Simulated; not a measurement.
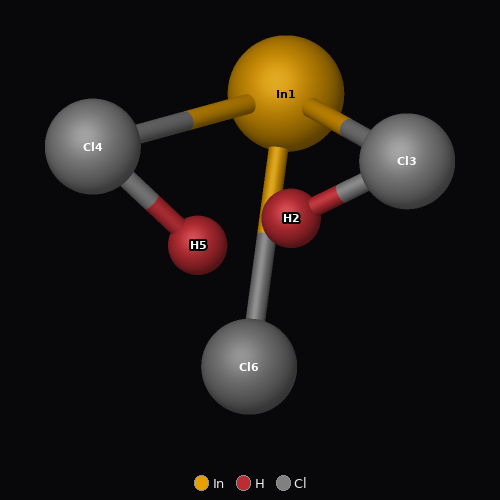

The system is the reacting system Cl3H2In (fragments Cl₂HIn + ClH where the first distance is long, ClIn + ClH + ClH where the second is long); the picture shows the reference structure. 
- The first coordinate is: distance In1–Cl6 (bond that forms); the second: distance In1–H2 (bond that breaks).
- Relaxed at each point: all other coordinates.
- The grid has 10 × 10 points.
- Points are written as (first, second).
- All energies are given in kJ/mol relative to the lowest grid point.
- Energies and slopes of some neighbouring points disagree (a jump in structure or state, or too coarse a mesh). The reference is spin-restricted, so regions where a bond is pulled apart into radicals lie too high.
- These are results of RKS B3LYP-D4/def2-SVP, not measurements.

Its coordinates:

| atom | x (Å) | y (Å) | z (Å) |
| --- | --- | --- | --- |
| In | 1.2696 | 1.1644 | -0.7977 |
| H | -0.1617 | -0.5170 | -0.1974 |
| Cl | 0.3849 | -1.5248 | -1.0389 |
| Cl | 0.4922 | -0.0526 | 1.7946 |
| H | -0.4408 | -0.0112 | 0.6097 |
| Cl | -1.5442 | 0.9413 | -0.3704 |

Range: distance In1–Cl6 (bond that forms) from 2.196 to 3.696 Å; distance In1–H2 (bond that breaks) from 1.557 to 2.757 Å.

Question: What will the energy surface look like?

Answer: The lowest grid point is at (2.740 Å, 2.757 Å). It lies in a valley that leaves the map towards separated partners. Some other grid points that lie below all their computed neighbours, which need not make them true minima: (3.292 Å, 1.634 Å) (36 kJ/mol higher). The energy also falls towards the edge at (3.292 Å, 2.757 Å) (8 kJ/mol above the lowest), where a further well may lie outside the range. The highest grid point, (2.196 Å, 1.557 Å), lies 239 kJ/mol above the lowest.

```tsv
second ↓, first →	2.196	2.292	2.425	2.576	2.740	2.915	3.100	3.292	3.491	3.696
2.757	83	44	14	1	0	5	13	8	10	16
2.593	88	49	18	5	5	10	13	14	19	30
2.433	97	57	27	15	14	20	22	26	36	54
2.280	110	72	42	29	29	35	39	46	59	65
2.133	129	91	61	48	49	57	63	73	67	99
1.992	127	114	86	74	77	87	92	82	92	133
1.861	146	115	97	107	111	122	124	100	122	157
1.740	172	143	125	125	137	126	129	129	57	54
1.634	206	177	161	161	173	161	160	36	40	45
1.557	239	211	196	197	209	196	188	49	53	58
```

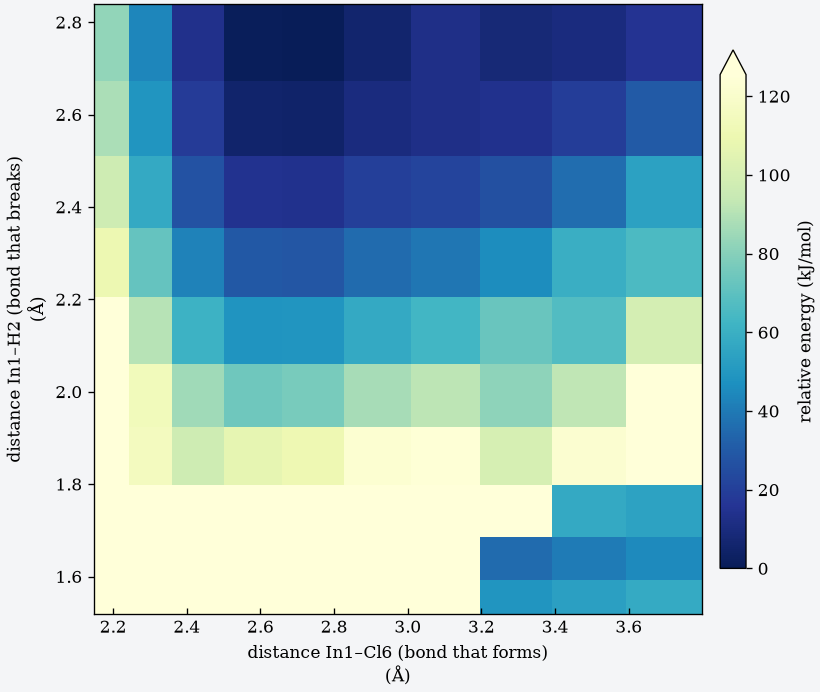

In the figure: one coloured cell a grid point, one colour for all values above the top of the scale.

Each point was launched as `dft run input.yaml --threads 1 --pin off --max-ram 2560MiB --backend cpu --events-out ev --progress --plain --runs-dir out`. Time for the 100 points that were run: 28 min on 1 thread of Intel(R) Xeon(R) 6975P-C (Granite Rapids) (shared host).
